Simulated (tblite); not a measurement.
# Run report: CH4ClFSi, energy and gradient calculation

- system: CH4ClFSi
- method: GFN2-xTB, R-SCC (tblite 0.8.0)

A bond length was changed on purpose from its optimised value.

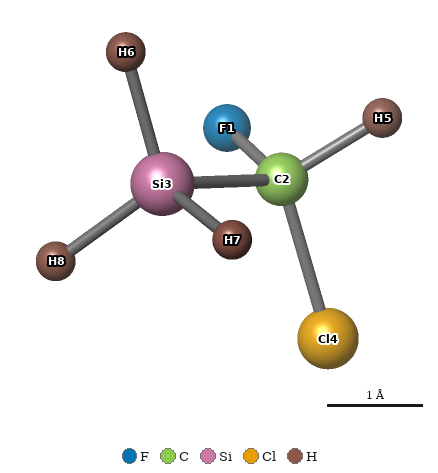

**Figure 1.** The input geometry (ball-and-stick view, seen at a tilt; atoms are numbered from 1 in the order of the input). Bond lengths as drawn: C–Cl 1.79 Å, C–F 1.37 Å, C–H 1.26 Å, C–Si 1.93 Å and H–Si 1.46 Å.

### The input (job.py)
```python
import json
import numpy as np
from tblite.interface import Calculator
from tblite.interface import symbols_to_numbers

symbols = list(map(str, np.loadtxt("start.xyz", skiprows=2, usecols=0, dtype=str, ndmin=1)))
numbers = np.array(symbols_to_numbers(symbols))
positions = np.loadtxt("start.xyz", skiprows=2, usecols=(1, 2, 3), ndmin=2) / 0.52917721

calculator = Calculator("GFN2-xTB", numbers, positions, charge=0, uhf=0)
calculator.set("verbosity", 0)
calculator.set("accuracy", 0.1)
res = calculator.singlepoint()

print(f"Energy: {res.get('energy') * 2625.4996:.8f} kJ/mol")
eps = np.atleast_2d(res.get("orbital-energies")) * 27.211386
occ = np.atleast_2d(res.get("orbital-occupations"))
filled = occ.sum(axis=0) if eps.shape[0] == 1 else occ[0]
homo = np.nonzero(filled > 0.5)[0].max()
print("  MO   occupation   energy/eV")
for i in range(max(0, homo - 4), min(eps.shape[1], homo + 5)):
    print(f"{i + 1:4d} {filled[i]:10.4f} {eps[0, i]:12.4f}")
mu = res.get("dipole") * 2.541746
print(f"|mu|: {np.linalg.norm(mu):.4f} D, components " + " ".join(f"{c:.4f}" for c in mu))
q = res.get("charges")
g = res.get("gradient")
print("atom     charge      dE/dx        dE/dy        dE/dz   (Eh/bohr)")
for i, s in enumerate(symbols):
    print(f"{s:<2}{i + 1:<3} {q[i]:9.4f} {g[i, 0]:12.7f} {g[i, 1]:12.7f} {g[i, 2]:12.7f}")
print(f"gradient norm {np.linalg.norm(g):.6f} Eh/bohr")
out = {k: np.asarray(res.get(k)).tolist() for k in ("energy", "gradient", "charges", "dipole", "orbital-energies", "orbital-occupations")}
out.update(symbols=symbols, positions=(positions * 0.529177210903).tolist())
json.dump(out, open("results.json", "w"))
```

### File start.xyz
```
8
start geometry
F     -1.615166     1.004528     0.163918
C     -0.520536     0.492628    -0.472112
Si     0.476054    -0.673542     0.702068
Cl    -1.087106    -0.461102    -1.873072
H      0.110070     1.475890    -0.937770
H      0.888614     0.147888     1.839168
H      1.608024    -1.143002    -0.090062
H     -0.435816    -1.741192     1.093098
```

Run on 1 thread of Intel Xeon @ 2.70GHz, 189 GiB of memory available, shared host.

Run as:
```bash
python job.py
```

### What the program printed
```
Energy: -39830.07915979 kJ/mol
  MO   occupation   energy/eV
   9     2.0000     -12.4906
  10     2.0000     -12.4019
  11     2.0000     -12.3506
  12     2.0000     -11.7155
  13     2.0000     -11.1285
  14     0.0000      -6.1072
  15     0.0000      -5.7210
  16     0.0000      -5.5914
  17     0.0000      -4.4757
|mu|: 2.6912 D, components 2.3928 -0.5616 1.0962
atom     charge      dE/dx        dE/dy        dE/dz   (Eh/bohr)
F 1     -0.2310   -0.0053722   -0.0004334    0.0038354
C 2      0.1033   -0.0220891   -0.0384566    0.0188147
Si3      0.4578   -0.0010419   -0.0017275    0.0006700
Cl4     -0.1974   -0.0012994   -0.0029425   -0.0019841
H 5      0.0304    0.0294158    0.0431805   -0.0212616
H 6     -0.0576    0.0001503    0.0001683    0.0000049
H 7     -0.0607    0.0001361    0.0001097   -0.0000719
H 8     -0.0448    0.0001004    0.0001015   -0.0000072
gradient norm 0.074602 Eh/bohr
```

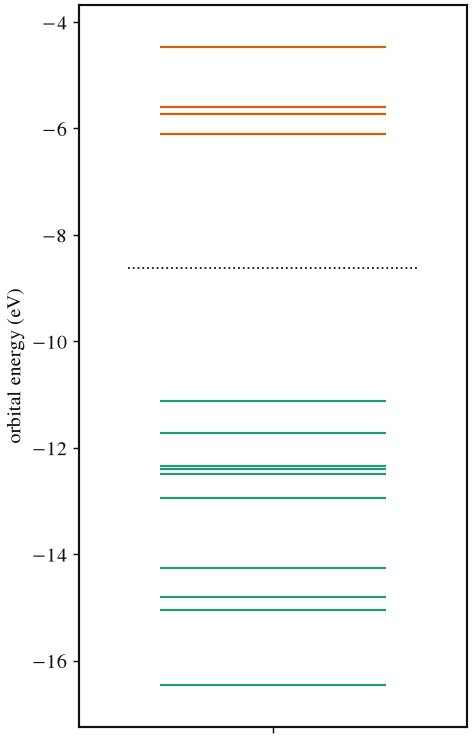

**Figure 2.** Orbital energies near the frontier; the dotted line parts filled from empty levels, and levels within 0.02 eV of each other stand side by side. Highest filled −11.13 eV, lowest empty −6.11 eV, 5.02 eV apart.

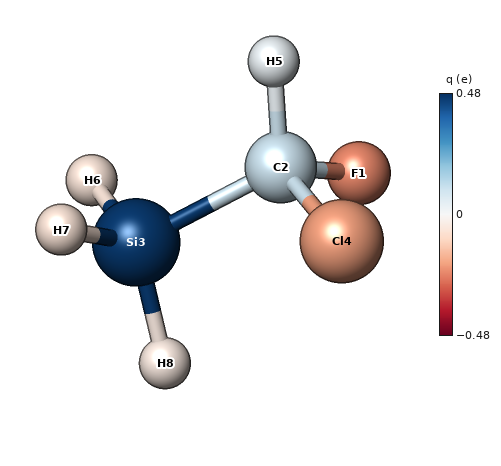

**Figure 3.** Mulliken charges, as the colour of each atom (ball-and-stick view, seen at a tilt; atoms are numbered from 1 in the order of the input). By element: F −0.23, C +0.10, Si +0.46, Cl −0.20 and H −0.06 to +0.03 e.

### Key numbers

```json
{"quantity": "outcome", "value": "converged"}
{"quantity": "total energy", "value": "−15.170476 hartree"}
{"quantity": "basis functions", "value": "30"}
{"quantity": "largest force", "value": "2.901 eV/Å"}
{"quantity": "HOMO", "value": "−11.13 eV"}
{"quantity": "LUMO", "value": "−6.11 eV"}
{"quantity": "dipole moment", "value": "2.69 D"}
{"quantity": "peak memory", "value": "0.067 GiB"}
```

The tblite run behind this (8 atoms in its input) took 0.26 s of wall time on one thread of Intel Xeon at 2.7 GHz. The machine was shared, so the time is rough.
